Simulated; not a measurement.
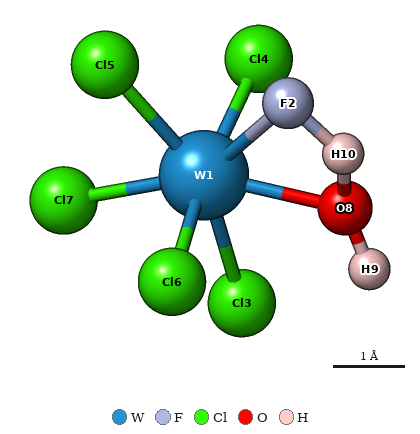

*The starting structure (ball-and-stick view, seen at a tilt; atoms are numbered from 1 in the order of the input). Sticks mark near contacts.*

## Molecular dynamics, with input and output: WH2Cl5OF (part 1 of 5)

- system: WH2Cl5OF
- method: RKS PBE/def2-SVP

It belongs to a series of runs on one base structure; here: dynamics from the highest image of the converged band. Figures and captions count atoms from 1; the log counts them from 0 in places.

**Input**
```yaml
crystal:
  periodic: [false, false, false]
  atoms:
    - { symbol: W, position_ang: [0.164327, 0.255014, -0.075111] }
    - { symbol: F, position_ang: [-0.483408, 0.587849, 2.037379] }
    - { symbol: Cl, position_ang: [2.347937, 0.260837, -1.119358] }
    - { symbol: Cl, position_ang: [-0.17747, 2.519457, -0.372431] }
    - { symbol: Cl, position_ang: [-2.155309, -0.076388, 0.015468] }
    - { symbol: Cl, position_ang: [0.484052, -1.921754, 0.665666] }
    - { symbol: Cl, position_ang: [-0.278882, -0.312828, -2.293007] }
    - { symbol: O, position_ang: [1.540503, 0.833208, 1.356922] }
    - { symbol: H, position_ang: [2.490178, 0.634708, 1.230033] }
    - { symbol: H, position_ang: [0.619972, 0.747598, 2.167138] }
basis:
  gaussian: { orbitals: def2-SVP }
hamiltonian:
  xc: pbe
md:
  timestep: 0.5
  n_steps: 200
  ensemble: nve
  temperature: 300.0
  initial_velocities: maxwell_boltzmann
  seed: 6403
```

Machine: 4 threads of Intel Xeon @ 2.60GHz (Ice Lake), 24 GiB of memory available, shared host.

Run as:
```bash
dft run input.yaml --threads 4 --pin off --max-ram 5120MiB --backend cpu --events-out ev --progress --plain --runs-dir out
```

**Log**
```
Engine: dft, x86_64-unknown-linux-gnu
Functional definition: PBE
  parameter kappa = 0.804
  parameter beta = 0.06672455060314922
  exchange = pbe_x(kappa = kappa, mu = beta*pi^2/3)
  correlation = pbe_c(beta = beta)
1689 factors; their error is unknown
mean field evaluation 1: about -69179.5151 eV, gradient 7.0e1 eV
mean field evaluation 2: about -68923.6575 eV, gradient 3.0e2 eV
mean field evaluation 4: about -69185.1333 eV, gradient 4.0e1 eV
mean field evaluation 8: about -69189.5073 eV, gradient 1.2e0 eV
mean field evaluation 16: about -69189.4093 eV, gradient 6.9e-3 eV
mean field -69189.40934886 eV, -2542.6638953045 hartree, gradient 4.7e-5 eV, S^2 0.000000; 2 other end points of the search recorded, 0 dependent functions left out
the calculation of the forces begins
reference -69189.40942316 eV, -2542.6638980352 hartree; 59, 59 occupied and 101, 101 virtual orbitals, 1689 factors
md step     0: t =     0.00 fs  T =   300.0 K  F+E_penalty+E_count = -69189.40934886 eV  E_kin = 0.310224 eV  conserved = -69189.09912486 eV  (62 SCF iters)
these checks for a lower state are left out or cut short: starts, cluster_reference, orbital_swaps, neighbouring_geometries, increment
1689 factors; their error is unknown
mean field evaluation 32: about -69189.5092 eV, gradient 1.9e0 eV
mean field -69189.40798117 eV, -2542.6638450427 hartree, gradient 1.7e-5 eV, S^2 0.000000; 0 other end points of the search recorded, 0 dependent functions left out
the calculation of the forces begins
reference -69189.40805546 eV, -2542.6638477730 hartree; 59, 59 occupied and 101, 101 virtual orbitals, 1689 factors
md step     1: t =     0.50 fs  T =   298.7 K  F+E_penalty+E_count = -69189.40798117 eV  E_kin = 0.308865 eV  conserved = -69189.09911645 eV  (35 SCF iters)
[... from here on the SCF iterations and repeated set-up lines of each step are left out, up to the last step ...]
md step     2: t =     1.00 fs  T =   295.0 K  F+E_penalty+E_count = -69189.40415284 eV  E_kin = 0.305079 eV  conserved = -69189.09907374 eV  (35 SCF iters)
md step     3: t =     1.50 fs  T =   289.7 K  F+E_penalty+E_count = -69189.39857112 eV  E_kin = 0.299556 eV  conserved = -69189.09901532 eV  (34 SCF iters)
md step     4: t =     2.00 fs  T =   283.6 K  F+E_penalty+E_count = -69189.39218391 eV  E_kin = 0.293221 eV  conserved = -69189.09896330 eV  (35 SCF iters)
md step     5: t =     2.50 fs  T =   277.4 K  F+E_penalty+E_count = -69189.38583038 eV  E_kin = 0.286895 eV  conserved = -69189.09893509 eV  (33 SCF iters)
md step     6: t =     3.00 fs  T =   271.8 K  F+E_penalty+E_count = -69189.37996368 eV  E_kin = 0.281025 eV  conserved = -69189.09893832 eV  (34 SCF iters)
md step     7: t =     3.50 fs  T =   266.5 K  F+E_penalty+E_count = -69189.37453096 eV  E_kin = 0.275562 eV  conserved = -69189.09896861 eV  (35 SCF iters)
md step     8: t =     4.00 fs  T =   261.1 K  F+E_penalty+E_count = -69189.36904721 eV  E_kin = 0.270037 eV  conserved = -69189.09901038 eV  (34 SCF iters)
md step     9: t =     4.50 fs  T =   255.1 K  F+E_penalty+E_count = -69189.36284828 eV  E_kin = 0.263807 eV  conserved = -69189.09904119 eV  (34 SCF iters)
md step    10: t =     5.00 fs  T =   248.0 K  F+E_penalty+E_count = -69189.35544820 eV  E_kin = 0.256409 eV  conserved = -69189.09903968 eV  (35 SCF iters)
md step    11: t =     5.50 fs  T =   239.7 K  F+E_penalty+E_count = -69189.34686501 eV  E_kin = 0.247867 eV  conserved = -69189.09899797 eV  (34 SCF iters)
md step    12: t =     6.00 fs  T =   230.9 K  F+E_penalty+E_count = -69189.33773900 eV  E_kin = 0.238810 eV  conserved = -69189.09892874 eV  (34 SCF iters)
md step    13: t =     6.50 fs  T =   222.7 K  F+E_penalty+E_count = -69189.32913053 eV  E_kin = 0.230268 eV  conserved = -69189.09886274 eV  (34 SCF iters)
md step    14: t =     7.00 fs  T =   215.9 K  F+E_penalty+E_count = -69189.32204640 eV  E_kin = 0.223213 eV  conserved = -69189.09883306 eV  (34 SCF iters)
md step    15: t =     7.50 fs  T =   210.9 K  F+E_penalty+E_count = -69189.31694028 eV  E_kin = 0.218087 eV  conserved = -69189.09885368 eV  (34 SCF iters)
md step    16: t =     8.00 fs  T =   207.5 K  F+E_penalty+E_count = -69189.31349795 eV  E_kin = 0.214588 eV  conserved = -69189.09891008 eV  (34 SCF iters)
md step    17: t =     8.50 fs  T =   204.9 K  F+E_penalty+E_count = -69189.31085018 eV  E_kin = 0.211880 eV  conserved = -69189.09896985 eV  (34 SCF iters)
md step    18: t =     9.00 fs  T =   202.2 K  F+E_penalty+E_count = -69189.30806945 eV  E_kin = 0.209068 eV  conserved = -69189.09900165 eV  (34 SCF iters)
md step    19: t =     9.50 fs  T =   198.9 K  F+E_penalty+E_count = -69189.30464764 eV  E_kin = 0.205655 eV  conserved = -69189.09899314 eV  (35 SCF iters)
md step    20: t =    10.00 fs  T =   195.1 K  F+E_penalty+E_count = -69189.30069720 eV  E_kin = 0.201744 eV  conserved = -69189.09895280 eV  (34 SCF iters)
md step    21: t =    10.50 fs  T =   191.4 K  F+E_penalty+E_count = -69189.29682683 eV  E_kin = 0.197924 eV  conserved = -69189.09890315 eV  (34 SCF iters)
md step    22: t =    11.00 fs  T =   188.5 K  F+E_penalty+E_count = -69189.29380191 eV  E_kin = 0.194934 eV  conserved = -69189.09886814 eV  (34 SCF iters)
md step    23: t =    11.50 fs  T =   186.9 K  F+E_penalty+E_count = -69189.29216891 eV  E_kin = 0.193304 eV  conserved = -69189.09886450 eV  (35 SCF iters)
md step    24: t =    12.00 fs  T =   186.7 K  F+E_penalty+E_count = -69189.29198898 eV  E_kin = 0.193091 eV  conserved = -69189.09889771 eV  (34 SCF iters)
md step    25: t =    12.50 fs  T =   187.4 K  F+E_penalty+E_count = -69189.29275953 eV  E_kin = 0.193802 eV  conserved = -69189.09895769 eV  (33 SCF iters)
md step    26: t =    13.00 fs  T =   188.1 K  F+E_penalty+E_count = -69189.29355718 eV  E_kin = 0.194532 eV  conserved = -69189.09902540 eV  (33 SCF iters)
md step    27: t =    13.50 fs  T =   187.9 K  F+E_penalty+E_count = -69189.29335113 eV  E_kin = 0.194276 eV  conserved = -69189.09907502 eV  (33 SCF iters)
md step    28: t =    14.00 fs  T =   186.0 K  F+E_penalty+E_count = -69189.29140556 eV  E_kin = 0.192321 eV  conserved = -69189.09908489 eV  (34 SCF iters)
md step    29: t =    14.50 fs  T =   182.3 K  F+E_penalty+E_count = -69189.28761136 eV  E_kin = 0.188563 eV  conserved = -69189.09904795 eV  (33 SCF iters)
md step    30: t =    15.00 fs  T =   177.6 K  F+E_penalty+E_count = -69189.28258291 eV  E_kin = 0.183604 eV  conserved = -69189.09897866 eV  (33 SCF iters)
md step    31: t =    15.50 fs  T =   172.6 K  F+E_penalty+E_count = -69189.27742646 eV  E_kin = 0.178518 eV  conserved = -69189.09890820 eV  (33 SCF iters)
md step    32: t =    16.00 fs  T =   168.6 K  F+E_penalty+E_count = -69189.27325967 eV  E_kin = 0.174392 eV  conserved = -69189.09886783 eV  (33 SCF iters)
md step    33: t =    16.50 fs  T =   166.2 K  F+E_penalty+E_count = -69189.27073163 eV  E_kin = 0.171861 eV  conserved = -69189.09887095 eV  (33 SCF iters)
md step    34: t =    17.00 fs  T =   165.3 K  F+E_penalty+E_count = -69189.26981277 eV  E_kin = 0.170905 eV  conserved = -69189.09890773 eV  (33 SCF iters)
md step    35: t =    17.50 fs  T =   165.4 K  F+E_penalty+E_count = -69189.26994411 eV  E_kin = 0.170990 eV  conserved = -69189.09895409 eV  (68 SCF iters)
md step    36: t =    18.00 fs  T =   165.8 K  F+E_penalty+E_count = -69189.27040300 eV  E_kin = 0.171415 eV  conserved = -69189.09898834 eV  (33 SCF iters)
md step    37: t =    18.50 fs  T =   166.0 K  F+E_penalty+E_count = -69189.27063734 eV  E_kin = 0.171634 eV  conserved = -69189.09900296 eV  (34 SCF iters)
md step    38: t =    19.00 fs  T =   165.8 K  F+E_penalty+E_count = -69189.27040233 eV  E_kin = 0.171400 eV  conserved = -69189.09900205 eV  (35 SCF iters)
md step    39: t =    19.50 fs  T =   165.1 K  F+E_penalty+E_count = -69189.26970451 eV  E_kin = 0.170709 eV  conserved = -69189.09899546 eV  (35 SCF iters)
md step    40: t =    20.00 fs  T =   164.1 K  F+E_penalty+E_count = -69189.26864839 eV  E_kin = 0.169656 eV  conserved = -69189.09899226 eV  (34 SCF iters)
md step    41: t =    20.50 fs  T =   162.7 K  F+E_penalty+E_count = -69189.26729059 eV  E_kin = 0.168294 eV  conserved = -69189.09899680 eV  (34 SCF iters)
md step    42: t =    21.00 fs  T =   161.1 K  F+E_penalty+E_count = -69189.26556389 eV  E_kin = 0.166556 eV  conserved = -69189.09900818 eV  (35 SCF iters)
md step    43: t =    21.50 fs  T =   158.9 K  F+E_penalty+E_count = -69189.26329031 eV  E_kin = 0.164270 eV  conserved = -69189.09902007 eV  (34 SCF iters)
md step    44: t =    22.00 fs  T =   155.9 K  F+E_penalty+E_count = -69189.26028145 eV  E_kin = 0.161259 eV  conserved = -69189.09902290 eV  (34 SCF iters)
md step    45: t =    22.50 fs  T =   152.3 K  F+E_penalty+E_count = -69189.25649803 eV  E_kin = 0.157492 eV  conserved = -69189.09900571 eV  (34 SCF iters)
md step    46: t =    23.00 fs  T =   148.2 K  F+E_penalty+E_count = -69189.25221770 eV  E_kin = 0.153255 eV  conserved = -69189.09896302 eV  (34 SCF iters)
md step    47: t =    23.50 fs  T =   144.3 K  F+E_penalty+E_count = -69189.24811685 eV  E_kin = 0.149217 eV  conserved = -69189.09890035 eV  (34 SCF iters)
md step    48: t =    24.00 fs  T =   141.5 K  F+E_penalty+E_count = -69189.24517594 eV  E_kin = 0.146339 eV  conserved = -69189.09883706 eV  (34 SCF iters)
md step    49: t =    24.50 fs  T =   140.8 K  F+E_penalty+E_count = -69189.24437383 eV  E_kin = 0.145573 eV  conserved = -69189.09880077 eV  (34 SCF iters)
md step    50: t =    25.00 fs  T =   142.6 K  F+E_penalty+E_count = -69189.24626184 eV  E_kin = 0.147448 eV  conserved = -69189.09881433 eV  (35 SCF iters)
md step    51: t =    25.50 fs  T =   146.7 K  F+E_penalty+E_count = -69189.25061956 eV  E_kin = 0.151738 eV  conserved = -69189.09888176 eV  (35 SCF iters)
md step    52: t =    26.00 fs  T =   152.2 K  F+E_penalty+E_count = -69189.25640164 eV  E_kin = 0.157418 eV  conserved = -69189.09898350 eV  (34 SCF iters)
md step    53: t =    26.50 fs  T =   157.6 K  F+E_penalty+E_count = -69189.26204668 eV  E_kin = 0.162963 eV  conserved = -69189.09908363 eV  (34 SCF iters)
md step    54: t =    27.00 fs  T =   161.4 K  F+E_penalty+E_count = -69189.26603502 eV  E_kin = 0.166889 eV  conserved = -69189.09914570 eV  (35 SCF iters)
md step    55: t =    27.50 fs  T =   162.8 K  F+E_penalty+E_count = -69189.26746445 eV  E_kin = 0.168320 eV  conserved = -69189.09914441 eV  (34 SCF iters)
md step    56: t =    28.00 fs  T =   161.8 K  F+E_penalty+E_count = -69189.26643640 eV  E_kin = 0.167361 eV  conserved = -69189.09907510 eV  (34 SCF iters)
md step    57: t =    28.50 fs  T =   159.7 K  F+E_penalty+E_count = -69189.26411540 eV  E_kin = 0.165159 eV  conserved = -69189.09895638 eV  (33 SCF iters)
md step    58: t =    29.00 fs  T =   158.2 K  F+E_penalty+E_count = -69189.26241833 eV  E_kin = 0.163590 eV  conserved = -69189.09882792 eV  (34 SCF iters)
md step    59: t =    29.50 fs  T =   159.2 K  F+E_penalty+E_count = -69189.26338166 eV  E_kin = 0.164642 eV  conserved = -69189.09873951 eV  (33 SCF iters)
md step    60: t =    30.00 fs  T =   164.1 K  F+E_penalty+E_count = -69189.26838802 eV  E_kin = 0.169657 eV  conserved = -69189.09873102 eV  (34 SCF iters)
md step    61: t =    30.50 fs  T =   172.9 K  F+E_penalty+E_count = -69189.27756455 eV  E_kin = 0.178754 eV  conserved = -69189.09881034 eV  (32 SCF iters)
md step    62: t =    31.00 fs  T =   184.4 K  F+E_penalty+E_count = -69189.28967352 eV  E_kin = 0.190728 eV  conserved = -69189.09894547 eV  (33 SCF iters)
md step    63: t =    31.50 fs  T =   196.8 K  F+E_penalty+E_count = -69189.30260789 eV  E_kin = 0.203529 eV  conserved = -69189.09907929 eV  (33 SCF iters)
md step    64: t =    32.00 fs  T =   208.0 K  F+E_penalty+E_count = -69189.31427496 eV  E_kin = 0.215118 eV  conserved = -69189.09915692 eV  (33 SCF iters)
md step    65: t =    32.50 fs  T =   216.9 K  F+E_penalty+E_count = -69189.32343779 eV  E_kin = 0.224285 eV  conserved = -69189.09915320 eV  (33 SCF iters)
md step    66: t =    33.00 fs  T =   223.4 K  F+E_penalty+E_count = -69189.33011018 eV  E_kin = 0.231029 eV  conserved = -69189.09908146 eV  (32 SCF iters)
md step    67: t =    33.50 fs  T =   228.6 K  F+E_penalty+E_count = -69189.33536601 eV  E_kin = 0.236384 eV  conserved = -69189.09898213 eV  (33 SCF iters)
md step    68: t =    34.00 fs  T =   233.9 K  F+E_penalty+E_count = -69189.34073090 eV  E_kin = 0.241832 eV  conserved = -69189.09889917 eV  (33 SCF iters)
md step    69: t =    34.50 fs  T =   240.5 K  F+E_penalty+E_count = -69189.34750979 eV  E_kin = 0.248651 eV  conserved = -69189.09885917 eV  (33 SCF iters)
md step    70: t =    35.00 fs  T =   249.0 K  F+E_penalty+E_count = -69189.35636784 eV  E_kin = 0.257503 eV  conserved = -69189.09886492 eV  (32 SCF iters)
md step    71: t =    35.50 fs  T =   259.5 K  F+E_penalty+E_count = -69189.36727084 eV  E_kin = 0.268367 eV  conserved = -69189.09890345 eV  (33 SCF iters)
md step    72: t =    36.00 fs  T =   271.5 K  F+E_penalty+E_count = -69189.37966852 eV  E_kin = 0.280709 eV  conserved = -69189.09895984 eV  (32 SCF iters)
md step    73: t =    36.50 fs  T =   284.0 K  F+E_penalty+E_count = -69189.39272175 eV  E_kin = 0.293696 eV  conserved = -69189.09902545 eV  (33 SCF iters)
md step    74: t =    37.00 fs  T =   296.3 K  F+E_penalty+E_count = -69189.40545749 eV  E_kin = 0.306363 eV  conserved = -69189.09909462 eV  (33 SCF iters)
md step    75: t =    37.50 fs  T =   307.3 K  F+E_penalty+E_count = -69189.41688389 eV  E_kin = 0.317728 eV  conserved = -69189.09915597 eV  (33 SCF iters)
md step    76: t =    38.00 fs  T =   316.2 K  F+E_penalty+E_count = -69189.42617757 eV  E_kin = 0.326988 eV  conserved = -69189.09918941 eV  (68 SCF iters)
md step    77: t =    38.50 fs  T =   322.8 K  F+E_penalty+E_count = -69189.43299178 eV  E_kin = 0.333821 eV  conserved = -69189.09917126 eV  (34 SCF iters)
md step    78: t =    39.00 fs  T =   327.5 K  F+E_penalty+E_count = -69189.43777896 eV  E_kin = 0.338685 eV  conserved = -69189.09909437 eV  (34 SCF iters)
md step    79: t =    39.50 fs  T =   331.6 K  F+E_penalty+E_count = -69189.44184769 eV  E_kin = 0.342861 eV  conserved = -69189.09898689 eV  (34 SCF iters)
md step    80: t =    40.00 fs  T =   336.5 K  F+E_penalty+E_count = -69189.44690384 eV  E_kin = 0.347997 eV  conserved = -69189.09890705 eV  (34 SCF iters)
md step    81: t =    40.50 fs  T =   343.5 K  F+E_penalty+E_count = -69189.45416547 eV  E_kin = 0.355257 eV  conserved = -69189.09890819 eV  (34 SCF iters)
md step    82: t =    41.00 fs  T =   352.6 K  F+E_penalty+E_count = -69189.46358585 eV  E_kin = 0.364591 eV  conserved = -69189.09899461 eV  (34 SCF iters)
md step    83: t =    41.50 fs  T =   362.4 K  F+E_penalty+E_count = -69189.47381182 eV  E_kin = 0.374699 eV  conserved = -69189.09911289 eV  (34 SCF iters)
md step    84: t =    42.00 fs  T =   371.1 K  F+E_penalty+E_count = -69189.48298297 eV  E_kin = 0.383789 eV  conserved = -69189.09919351 eV  (34 SCF iters)
md step    85: t =    42.50 fs  T =   377.7 K  F+E_penalty+E_count = -69189.48978030 eV  E_kin = 0.390579 eV  conserved = -69189.09920096 eV  (34 SCF iters)
md step    86: t =    43.00 fs  T =   381.8 K  F+E_penalty+E_count = -69189.49398789 eV  E_kin = 0.394839 eV  conserved = -69189.09914921 eV  (35 SCF iters)
md step    87: t =    43.50 fs  T =   384.2 K  F+E_penalty+E_count = -69189.49632629 eV  E_kin = 0.397250 eV  conserved = -69189.09907677 eV  (35 SCF iters)
md step    88: t =    44.00 fs  T =   385.7 K  F+E_penalty+E_count = -69189.49789599 eV  E_kin = 0.398881 eV  conserved = -69189.09901478 eV  (35 SCF iters)
md step    89: t =    44.50 fs  T =   387.5 K  F+E_penalty+E_count = -69189.49969678 eV  E_kin = 0.400722 eV  conserved = -69189.09897432 eV  (35 SCF iters)
md step    90: t =    45.00 fs  T =   390.2 K  F+E_penalty+E_count = -69189.50241875 eV  E_kin = 0.403463 eV  conserved = -69189.09895577 eV  (35 SCF iters)
md step    91: t =    45.50 fs  T =   394.0 K  F+E_penalty+E_count = -69189.50639932 eV  E_kin = 0.407438 eV  conserved = -69189.09896170 eV  (34 SCF iters)
md step    92: t =    46.00 fs  T =   399.0 K  F+E_penalty+E_count = -69189.51157835 eV  E_kin = 0.412581 eV  conserved = -69189.09899749 eV  (34 SCF iters)
md step    93: t =    46.50 fs  T =   404.6 K  F+E_penalty+E_count = -69189.51742267 eV  E_kin = 0.418358 eV  conserved = -69189.09906425 eV  (34 SCF iters)
md step    94: t =    47.00 fs  T =   409.8 K  F+E_penalty+E_count = -69189.52292849 eV  E_kin = 0.423779 eV  conserved = -69189.09914933 eV  (33 SCF iters)
md step    95: t =    47.50 fs  T =   413.5 K  F+E_penalty+E_count = -69189.52684271 eV  E_kin = 0.427620 eV  conserved = -69189.09922234 eV  (34 SCF iters)
md step    96: t =    48.00 fs  T =   414.8 K  F+E_penalty+E_count = -69189.52813569 eV  E_kin = 0.428890 eV  conserved = -69189.09924585 eV  (34 SCF iters)
md step    97: t =    48.50 fs  T =   413.3 K  F+E_penalty+E_count = -69189.52655000 eV  E_kin = 0.427350 eV  conserved = -69189.09920042 eV  (34 SCF iters)
md step    98: t =    49.00 fs  T =   409.8 K  F+E_penalty+E_count = -69189.52286210 eV  E_kin = 0.423755 eV  conserved = -69189.09910679 eV  (33 SCF iters)
md step    99: t =    49.50 fs  T =   405.7 K  F+E_penalty+E_count = -69189.51853535 eV  E_kin = 0.419510 eV  conserved = -69189.09902492 eV  (34 SCF iters)
md step   100: t =    50.00 fs  T =   402.1 K  F+E_penalty+E_count = -69189.51481601 eV  E_kin = 0.415802 eV  conserved = -69189.09901392 eV  (35 SCF iters)
md step   101: t =    50.50 fs  T =   399.2 K  F+E_penalty+E_count = -69189.51185882 eV  E_kin = 0.412775 eV  conserved = -69189.09908373 eV  (35 SCF iters)
md step   102: t =    51.00 fs  T =   395.9 K  F+E_penalty+E_count = -69189.50859201 eV  E_kin = 0.409408 eV  conserved = -69189.09918426 eV  (33 SCF iters)
md step   103: t =    51.50 fs  T =   390.9 K  F+E_penalty+E_count = -69189.50347284 eV  E_kin = 0.404228 eV  conserved = -69189.09924494 eV  (33 SCF iters)
md step   104: t =    52.00 fs  T =   383.2 K  F+E_penalty+E_count = -69189.49553158 eV  E_kin = 0.396300 eV  conserved = -69189.09923180 eV  (34 SCF iters)
md step   105: t =    52.50 fs  T =   373.0 K  F+E_penalty+E_count = -69189.48490634 eV  E_kin = 0.385744 eV  conserved = -69189.09916185 eV  (33 SCF iters)
md step   106: t =    53.00 fs  T =   361.2 K  F+E_penalty+E_count = -69189.47262454 eV  E_kin = 0.373548 eV  conserved = -69189.09907662 eV  (34 SCF iters)
md step   107: t =    53.50 fs  T =   349.1 K  F+E_penalty+E_count = -69189.45999432 eV  E_kin = 0.360986 eV  conserved = -69189.09900810 eV  (35 SCF iters)
md step   108: t =    54.00 fs  T =   337.6 K  F+E_penalty+E_count = -69189.44810142 eV  E_kin = 0.349134 eV  conserved = -69189.09896702 eV  (35 SCF iters)
md step   109: t =    54.50 fs  T =   327.5 K  F+E_penalty+E_count = -69189.43760939 eV  E_kin = 0.338658 eV  conserved = -69189.09895171 eV  (34 SCF iters)
md step   110: t =    55.00 fs  T =   318.9 K  F+E_penalty+E_count = -69189.42875971 eV  E_kin = 0.329800 eV  conserved = -69189.09895961 eV  (33 SCF iters)
```

Cost: the PBE/def2-SVP dynamics run behind this (10 atoms in its input) needed 7.2 min on 4 threads of Intel Xeon at 2.6 GHz (Ice Lake). The machine was shared with other jobs. The program was a development build.
